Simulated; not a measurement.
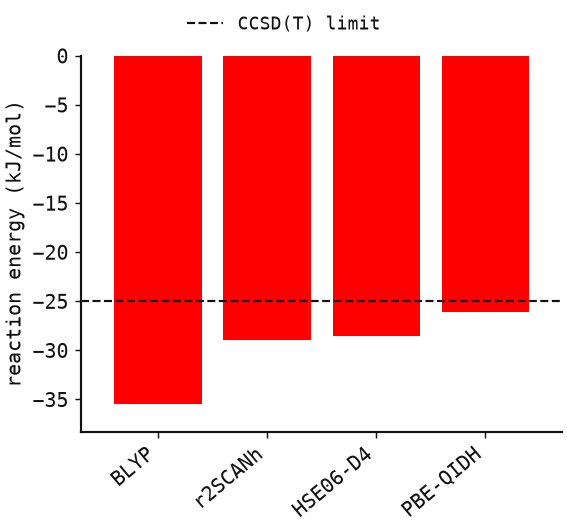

Electronic reaction energy of C₂H₅FTe (CC(F)[TeH]) + AlPNH₅ (N[PH][AlH2]) → PNH₄Te (NP[TeH]) + C₂H₆AlF (C[CH](F)[AlH2]) (SMILES in brackets) at several levels (functionals in def2-TZVPP unless a basis is named), isolated molecules at PBE0-D4 triple-zeta geometries, minima by their frequencies, no zero-point or thermal terms. The line is frozen-core CCSD(T) at the basis limit (MP2 extrapolated from triple and quadruple zeta, plus CCSD(T) less MP2 in a smaller set). PBE-QIDH holds a correlation term that converges slowly with the basis, so part of the distance to the limit is basis error. No dispersion term is added to BLYP, r2SCANh and PBE-QIDH. Core potentials past Kr. The limit lies 4.0 kJ/mol from CCSD(T)/def2-TZVPP, so the line itself is uncertain by a part of that.

Question: Which level comes closest to the line (CCSD(T) limit), and which misses most?

Answer: Closest PBE-QIDH (−26.1 kJ/mol), against −25.0 kJ/mol; farthest BLYP (−35.5 kJ/mol).

Question: What do zero-point energy and temperature add?

Answer: Zero-point change 0.1 kJ/mol; at 298.15 K and 1 bar the CCSD(T) limit plus thermal terms gives an enthalpy of reaction of −25.1 and a free energy of −25.1 kJ/mol (harmonic PBE0-D4 modes, ideal gas).

Note: outer-core shells are correlated without core-valence functions, which makes the correlated values less sure; spin-orbit coupling is left out, and with Te it can shift these values.
